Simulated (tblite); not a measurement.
## Geometry relaxation of C$_{4}$H$_{13}$NOSi

C$_{4}$H$_{13}$NOSi, SMILES CCO[SiH2]N(C)C, computed with GFN2-xTB geometry optimisation, gas phase (tblite 0.8.0).

It belongs to a series of runs on one base structure; here: constitutional isomer.

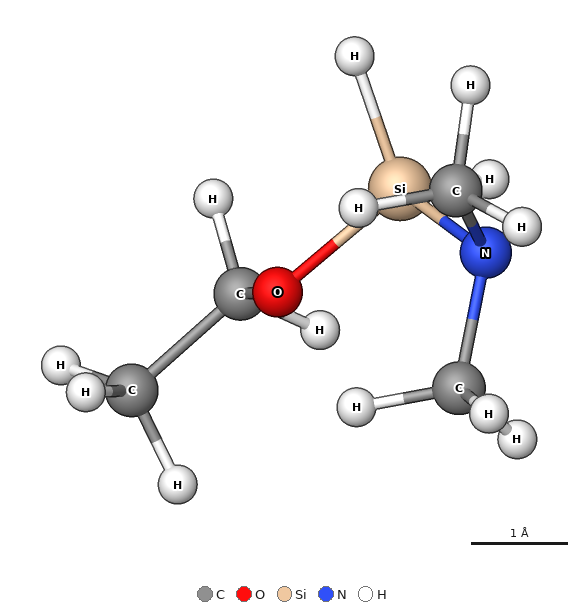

*The structure as given in the input (ball-and-stick view, seen at a tilt).*

**The input**
```
{"job": {"kind": "relax", "xc": "GFN2-xTB", "basis": "xTB"}, "charge": 0, "multiplicity": 1}
C      3.127700     0.550100    -0.241700
C      2.113500    -0.582100    -0.222900
O      0.893500    -0.022500     0.055300
Si    -0.392700    -1.140200     0.116800
N     -1.872500    -0.267600    -0.353900
C     -1.552800     0.954500    -1.069700
C     -2.697200     0.101300     0.762100
H      3.086200     0.976600    -1.254400
H      2.695000     1.340600     0.440500
H      4.123600     0.248500     0.099700
H      2.108200    -1.025200    -1.247900
H      2.416100    -1.400900     0.466000
H     -0.193400    -2.240700    -0.836000
H     -0.529900    -1.777000     1.451300
H     -2.465800     1.589900    -1.045000
H     -1.306800     0.658700    -2.099800
H     -0.689000     1.451400    -0.603400
H     -2.257500     0.857900     1.408700
H     -2.962900    -0.774700     1.388000
H     -3.648400     0.512000     0.373500
```

The first line tells a small driver script what to run in tblite; the rest is the geometry in Å.

Machine: 1 CPU thread, shared host.

Launched with:
```bash
OMP_NUM_THREADS=1 python <driver script> task.json out
```

**Log**
```
step      E/eV     max force
  0    -651.76004    2.796
  1    -651.98829    1.551
  2    -652.08930    0.825
  3    -652.14750    0.706
  4    -652.19068    0.406
  5    -652.21444    0.432
  6    -652.24951    0.385
  7    -652.27090    0.315
  8    -652.28834    0.269
  9    -652.30335    0.314
 10    -652.31966    0.385
 11    -652.33757    0.386
 12    -652.35713    0.295
 13    -652.37617    0.323
 14    -652.39185    0.273
 15    -652.40308    0.260
 16    -652.41090    0.230
 17    -652.41683    0.182
 18    -652.42231    0.167
 19    -652.42790    0.168
 20    -652.43302    0.144
 21    -652.43684    0.132
 22    -652.43952    0.109
 23    -652.44197    0.125
 24    -652.44476    0.159
 25    -652.44793    0.180
 26    -652.45143    0.161
 27    -652.45513    0.124
 28    -652.45866    0.129
 29    -652.46172    0.115
 30    -652.46427    0.094
 31    -652.46640    0.103
 32    -652.46842    0.123
 33    -652.47063    0.115
 34    -652.47321    0.117
 35    -652.47656    0.133
 36    -652.48070    0.179
 37    -652.48466    0.175
 38    -652.48782    0.188
 39    -652.49026    0.162
 40    -652.49302    0.144
 41    -652.49618    0.158
 42    -652.49919    0.105
 43    -652.50095    0.137
 44    -652.50289    0.136
 45    -652.50508    0.109
 46    -652.50722    0.106
 47    -652.50875    0.088
 48    -652.50983    0.098
 49    -652.51078    0.088
 50    -652.51190    0.079
 51    -652.51342    0.081
 52    -652.51407    0.081
 53    -652.51525    0.086
 54    -652.51653    0.110
 55    -652.51845    0.113
 56    -652.52085    0.135
 57    -652.52410    0.132
 58    -652.52823    0.131
 59    -652.52760    0.343
 60    -652.53497    0.121
 61    -652.53757    0.113
 62    -652.54429    0.203
 63    -652.54770    0.187
 64    -652.55673    0.202
 65    -652.56097    0.136
 66    -652.56139    0.379
 67    -652.56661    0.153
 68    -652.56915    0.120
 69    -652.57399    0.130
 70    -652.57592    0.098
 71    -652.57908    0.101
 72    -652.58155    0.095
 73    -652.58304    0.216
 74    -652.58573    0.097
 75    -652.58714    0.071
 76    -652.58934    0.135
 77    -652.59030    0.148
 78    -652.59318    0.158
 79    -652.59519    0.107
 80    -652.59691    0.080
 81    -652.59787    0.073
 82    -652.59862    0.073
 83    -652.59949    0.059
 84    -652.60078    0.056
 85    -652.60126    0.054
 86    -652.60184    0.056
 87    -652.60257    0.060
 88    -652.60339    0.078
 89    -652.60447    0.088
 90    -652.60560    0.094
 91    -652.60647    0.073
 92    -652.60731    0.085
 93    -652.60812    0.089
 94    -652.60958    0.075
 95    -652.61044    0.057
 96    -652.61127    0.047
 97    -652.61167    0.053
 98    -652.61208    0.056
 99    -652.61267    0.070
100    -652.61356    0.061
101    -652.61460    0.064
102    -652.61567    0.075
103    -652.61685    0.081
104    -652.61835    0.090
105    -652.62048    0.095
106    -652.62290    0.088
107    -652.62514    0.104
108    -652.62694    0.095
109    -652.62831    0.076
110    -652.62907    0.059
111    -652.62959    0.041
112    -652.62984    0.038
113    -652.63005    0.031
114    -652.63026    0.039
115    -652.63053    0.042
116    -652.63084    0.036
117    -652.63121    0.035
118    -652.63155    0.034
119    -652.63177    0.033
120    -652.63192    0.029
121    -652.63207    0.026
122    -652.63224    0.027
123    -652.63242    0.030
124    -652.63258    0.027
125    -652.63274    0.029
126    -652.63293    0.027
127    -652.63317    0.031
128    -652.63342    0.030
129    -652.63362    0.027
130    -652.63381    0.029
131    -652.63409    0.031
132    -652.63448    0.039
133    -652.63497    0.047
134    -652.63541    0.043
135    -652.63574    0.043
136    -652.63596    0.034
137    -652.63611    0.026
138    -652.63625    0.024
139    -652.63644    0.025
140    -652.63658    0.027
141    -652.63674    0.023
142    -652.63685    0.020
143    -652.63694    0.020
144    -652.63704    0.021
145    -652.63717    0.023
146    -652.63730    0.018
147    -652.63736    0.012
148    -652.63739    0.009
```

**Trajectory as extended XYZ (Å, eV, eV/Å), 5 of the 149 frames kept, from step=0 to step=148**
```
20
Properties=species:S:1:pos:R:3:forces:R:3 step=0 energy=-651.76004
C     3.1277    0.5501   -0.2417   -0.6210   1.0740   0.4940
C     2.1135   -0.5821   -0.2229    1.4530  -0.5630  -0.8050
O     0.8935   -0.0225    0.0553   -2.1410  -1.7680   0.3310
Si   -0.3927   -1.1402    0.1168   -0.1470   0.7620  -0.0170
N    -1.8725   -0.2676   -0.3539    1.3630  -0.3200   0.8780
C    -1.5528    0.9545   -1.0697   -0.2810   0.0610  -0.5000
C    -2.6972    0.1013    0.7621   -1.2730  -0.5570   0.5250
H     3.0862    0.9766   -1.2544    0.5910  -0.0330   0.4630
H     2.6950    1.3406    0.4405    0.7860  -0.7180  -0.5050
H     4.1236    0.2485    0.0997   -0.3540   0.2370  -0.3780
H     2.1082   -1.0252   -1.2479   -0.1220  -0.0930   0.5150
H     2.4161   -1.4009    0.4660   -0.3350   0.4510  -0.0580
H    -0.1934   -2.2407   -0.8360   -0.0170   0.2350  -0.0890
H    -0.5299   -1.7770    1.4513    0.1620   0.3650  -0.2990
H    -2.4658    1.5899   -1.0450    0.7730  -0.1730  -0.2940
H    -1.3068    0.6587   -2.0998   -0.0460   0.3840   0.2270
H    -0.6890    1.4514   -0.6034   -0.4470   0.2960  -0.3490
H    -2.2575    0.8579    1.4087    0.1440   0.1310   0.1310
H    -2.9629   -0.7747    1.3880    0.2750   0.3700  -0.4050
H    -3.6484    0.5120    0.3735    0.2360  -0.1420   0.1330
20
Properties=species:S:1:pos:R:3:forces:R:3 step=37 energy=-652.48466
C     3.1321    0.5510   -0.2381    0.0010  -0.0150   0.0110
C     2.2712   -0.7020   -0.2217   -0.0610  -0.0270  -0.0140
O     0.9267   -0.3188   -0.1965    0.0440  -0.0280  -0.0100
Si   -0.4293   -1.1738    0.0407    0.1160  -0.0910  -0.0220
N    -1.6778   -0.0115   -0.0927    0.0460  -0.0700  -0.0420
C    -1.6038    1.0497   -1.0681    0.0250   0.0050   0.0020
C    -2.7495    0.1442    0.8500    0.0390  -0.0080  -0.0150
H     2.9350    1.1374   -1.1328   -0.0280  -0.0180   0.0480
H     2.8714    1.1382    0.6375    0.1100   0.1350  -0.0180
H     4.1875    0.2928   -0.2090   -0.0200  -0.0030   0.0260
H     2.4642   -1.3210   -1.1056   -0.0320  -0.0210  -0.0420
H     2.5090   -1.3029    0.6661   -0.0590  -0.0120  -0.0220
H    -0.5304   -2.2197   -1.0068   -0.0380   0.1160   0.1210
H    -0.4267   -1.7862    1.3740   -0.0760   0.0180  -0.0620
H    -2.6056    1.4267   -1.2817   -0.0230  -0.0210  -0.0430
H    -1.1727    0.6656   -1.9899    0.0550   0.0480  -0.0030
H    -0.9912    1.8862   -0.7151   -0.0020   0.0130  -0.0080
H    -2.5871    1.0049    1.5101   -0.0350   0.0120   0.0130
H    -2.8403   -0.7507    1.4581    0.0170  -0.0040   0.0090
H    -3.6878    0.3006    0.3088   -0.0770  -0.0290   0.0710
20
Properties=species:S:1:pos:R:3:forces:R:3 step=74 energy=-652.58573
C     3.2318    0.4436   -0.2787    0.0080  -0.0230  -0.0050
C     2.2736   -0.7367   -0.2355   -0.0250  -0.0320   0.0060
O     0.9669   -0.2634   -0.1076    0.0240  -0.0260  -0.0130
Si   -0.4144   -1.0889    0.0632   -0.0170   0.0640   0.0120
N    -1.5770    0.1693    0.0507   -0.0010   0.0130   0.0060
C    -1.6683    1.1325   -1.0189    0.0560  -0.0260   0.0340
C    -2.7624    0.1496    0.8626    0.0210  -0.0310  -0.0100
H     3.0014    1.0555   -1.1462    0.0530   0.0560   0.0040
H     3.1222    1.0509    0.6159   -0.0220  -0.0210  -0.0040
H     4.2561    0.0880   -0.3449    0.0190   0.0180  -0.0270
H     2.3671   -1.3246   -1.1582   -0.0380  -0.0220   0.0130
H     2.5138   -1.4004    0.6057   -0.0230   0.0350   0.0010
H    -0.5119   -2.0973   -1.0096   -0.0590   0.0320  -0.0280
H    -0.5048   -1.7938    1.3439   -0.0040   0.0680   0.0190
H    -2.4811    0.8936   -1.7156   -0.0450  -0.0370   0.0260
H    -0.7365    1.1482   -1.5713    0.0930   0.0100  -0.0250
H    -1.8520    2.1325   -0.6129   -0.0080  -0.0190   0.0190
H    -2.9141    1.1310    1.3255   -0.0270  -0.0050  -0.0290
H    -2.6613   -0.5901    1.6499    0.0000  -0.0380  -0.0020
H    -3.6541   -0.0889    0.2692   -0.0030  -0.0150   0.0020
20
Properties=species:S:1:pos:R:3:forces:R:3 step=111 energy=-652.62959
C     3.3116    0.3489   -0.3476   -0.0200  -0.0030  -0.0040
C     2.2428   -0.7341   -0.3316   -0.0040  -0.0110   0.0070
O     0.9695   -0.1625   -0.2608    0.0160   0.0060  -0.0010
Si   -0.3771   -0.9418    0.1897   -0.0080   0.0070   0.0100
N    -1.5761    0.2785    0.1588    0.0120   0.0120  -0.0160
C    -1.6516    1.2522   -0.9019   -0.0010   0.0030  -0.0080
C    -2.8574    0.0134    0.7536    0.0300   0.0070  -0.0010
H     3.1715    1.0032   -1.2038   -0.0190   0.0030   0.0000
H     3.2496    0.9440    0.5591   -0.0150   0.0130   0.0020
H     4.2959   -0.1079   -0.4066    0.0020   0.0020  -0.0020
H     2.3126   -1.3463   -1.2403   -0.0150   0.0070   0.0060
H     2.3967   -1.3974    0.5276    0.0090  -0.0130   0.0000
H    -0.5840   -2.0978   -0.7046   -0.0200  -0.0220   0.0030
H    -0.3075   -1.4174    1.5726    0.0240  -0.0200   0.0270
H    -2.3235    0.9260   -1.7051   -0.0070  -0.0020  -0.0190
H    -0.6591    1.4074   -1.3107    0.0290   0.0160  -0.0160
H    -2.0273    2.2014   -0.5091   -0.0050   0.0040   0.0150
H    -3.3186    0.9516    1.0707   -0.0120   0.0170   0.0110
H    -2.7311   -0.6261    1.6213    0.0070  -0.0300   0.0110
H    -3.5421   -0.4847    0.0560   -0.0060   0.0020  -0.0260
20
Properties=species:S:1:pos:R:3:forces:R:3 step=148 energy=-652.63739
C     3.2533    0.3724   -0.3741    0.0010   0.0030  -0.0020
C     2.2352   -0.7586   -0.3668   -0.0010   0.0040   0.0030
O     0.9444   -0.2305   -0.3220   -0.0030   0.0080   0.0030
Si   -0.3752   -0.9655    0.2576   -0.0030   0.0000  -0.0030
N    -1.5671    0.2566    0.1543    0.0070   0.0020   0.0000
C    -1.5845    1.2716   -0.8698    0.0070   0.0040  -0.0020
C    -2.8701   -0.0033    0.6996   -0.0020  -0.0030   0.0010
H     3.0891    1.0145   -1.2354    0.0000  -0.0020  -0.0070
H     3.1458    0.9706    0.5270   -0.0030  -0.0070   0.0000
H     4.2608   -0.0325   -0.4166   -0.0010   0.0000  -0.0030
H     2.3379   -1.3695   -1.2730    0.0040   0.0040   0.0030
H     2.4044   -1.4121    0.4969    0.0000  -0.0030   0.0010
H    -0.6353   -2.2000   -0.5102    0.0000   0.0000   0.0020
H    -0.2285   -1.3173    1.6744   -0.0010  -0.0030   0.0010
H    -2.2303    0.9886   -1.7109    0.0020   0.0030   0.0060
H    -0.5742    1.4268   -1.2347   -0.0020  -0.0080   0.0030
H    -1.9607    2.2109   -0.4523   -0.0030  -0.0080   0.0000
H    -3.2993    0.9177    1.1046    0.0010   0.0040  -0.0020
H    -2.7913   -0.7352    1.4979    0.0020   0.0020   0.0000
H    -3.5595   -0.3946   -0.0594   -0.0040  -0.0020  -0.0050
```

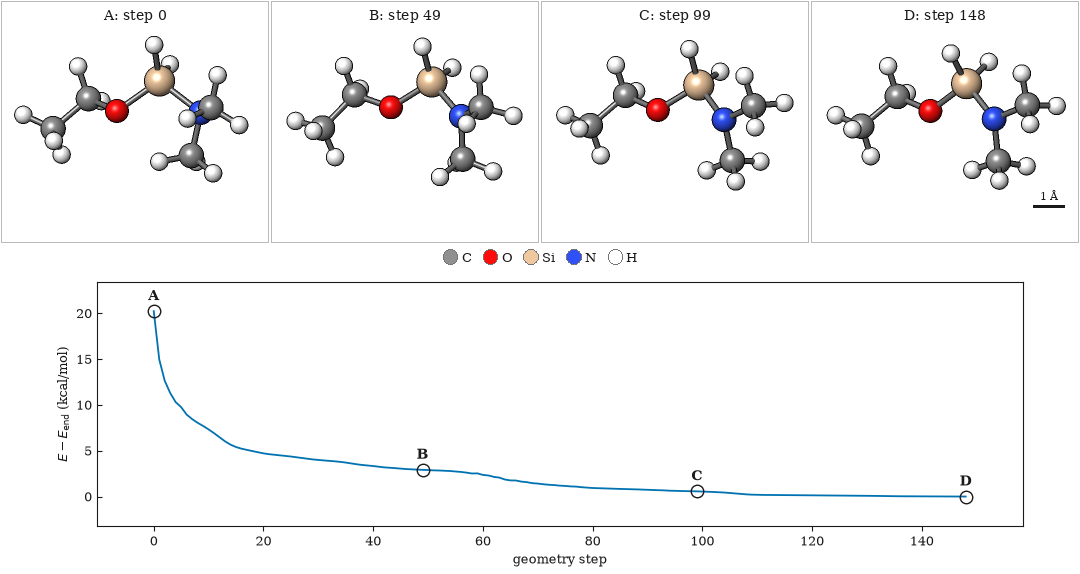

*Frames of the relaxation (ball-and-stick view, seen at a tilt) above the curves, on which the letters mark them (steps are counted from 0).*

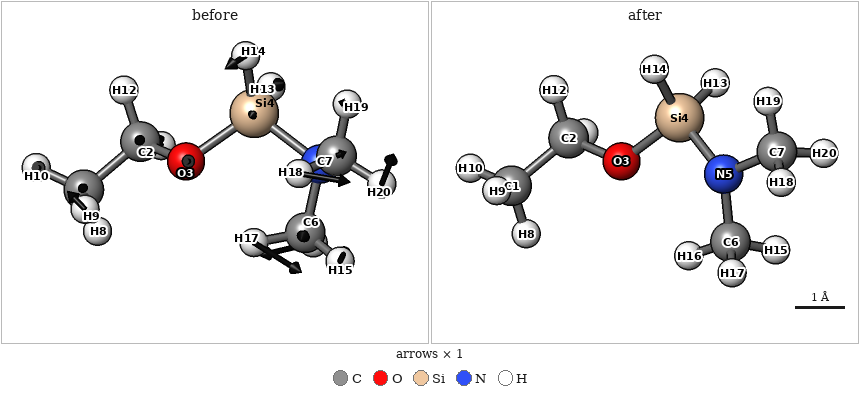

*Before (left) and after (right) the relaxation, at one scale (ball-and-stick view, seen at a tilt). The black arrows give the displacements, at true length.*

The energy falls by 20.2 kcal/mol in 148 geometry steps. The largest force component goes from 2.1 to 0.008 eV/Å. H17 moves most after the best rigid fit: 1.50 Å. By element the largest moves are H 1.50 Å, N 0.78 Å, O 0.43 Å, C 0.39 Å, Si 0.21 Å. Among the contacts that change: O3–Si4 1.705 → 1.618 Å, Si4–N5 1.781 → 1.710 Å, C1–H9 1.130 → 1.087 Å, C2–O3 1.371 → 1.395 Å. Among the angles that change: Si4–N5–C6 111.1° → 123.7°, C2–O3–Si4 114.3° → 126.4°, N5–Si4–H13 108.0° → 116.3°. (Atoms are counted from 1 in the order of the input.)

**Key numbers**

| quantity | value |
| --- | --- |
| outcome | converged |
| total energy | −652.6374 eV |
| wall time | 1.1 s |
| peak memory | 0.18 GiB |

Hardware: one thread of Arm Neoverse V1. The machine was shared with other jobs.
